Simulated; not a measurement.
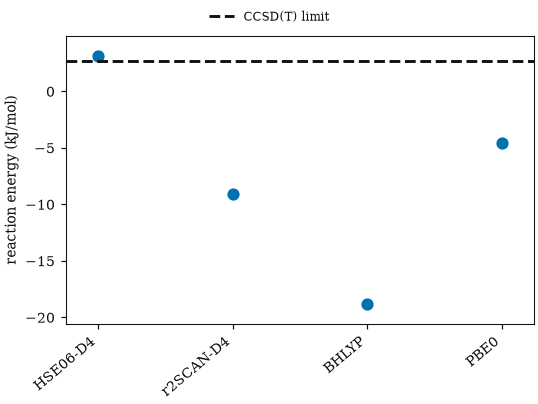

Electronic reaction energy of C₂H₈SSn (C[S][SnH2][CH3]) + HF (F) → CH₅FSn ([CH3][SnH2][F]) + CH₄S (CS) (SMILES in brackets) at several levels (functionals in def2-TZVPP unless a basis is named), isolated molecules at PBE0-D4 triple-zeta geometries, minima by their frequencies, no zero-point or thermal terms. The line is frozen-core CCSD(T) at the basis limit (MP2 extrapolated from triple and quadruple zeta, plus CCSD(T) less MP2 in a smaller set). No dispersion term is added to BHLYP and PBE0. Core potentials past Kr.

**What do zero-point energy and temperature add?**

Zero-point change −0.9 kJ/mol; at 298.15 K and 1 bar the CCSD(T) limit plus thermal terms gives an enthalpy of reaction of −1.8 and a free energy of −6.4 kJ/mol (harmonic PBE0-D4 modes, ideal gas).

**Give the values.**

```
        level  kJ/mol  less CCSD(T) limit
     HSE06-D4     3.1                 0.4
    r2SCAN-D4    −9.1               −11.8
        BHLYP   −18.8               −21.6
         PBE0    −4.5                −7.3
CCSD(T) limit     2.7                 0.0
```

Known limits of this run: outer-core shells are correlated without core-valence functions, which makes the correlated values less sure; spin-orbit coupling is left out, and with Sn it can shift these values; one conformer of each flexible molecule.
